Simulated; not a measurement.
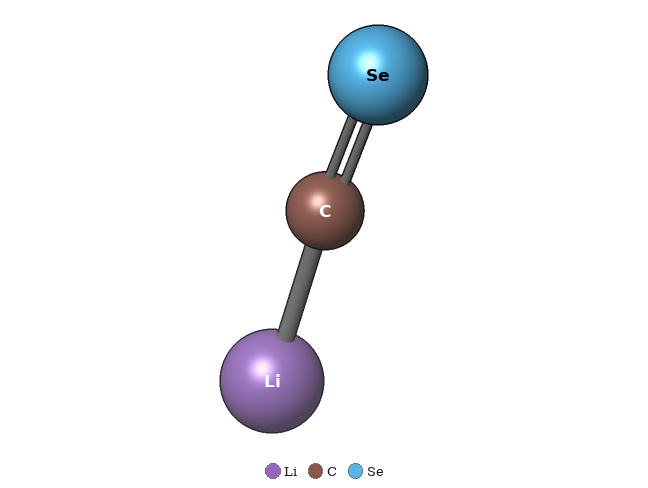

State: charge +1, singlet. Geometry: atoms displaced at random (about 0.03 Å) from a stationary point of GFN2-xTB. Properties computed with RKS PBE0-D4/def2-TZVPP.

What does the calculation give?

The species is CLiSe⁺ (`[Li][C+]=[Se]`).
- HOMO energy (Kohn–Sham orbital): −13.89 eV
- LUMO energy (Kohn–Sham orbital): −7.71 eV
- HOMO–LUMO gap: 6.18 eV

Timing: the PBE0-D4/def2-TZVPP run behind this (3 atoms in its input) took 0.65 s of wall time on 4 threads (processor not recorded). The program was a development build.
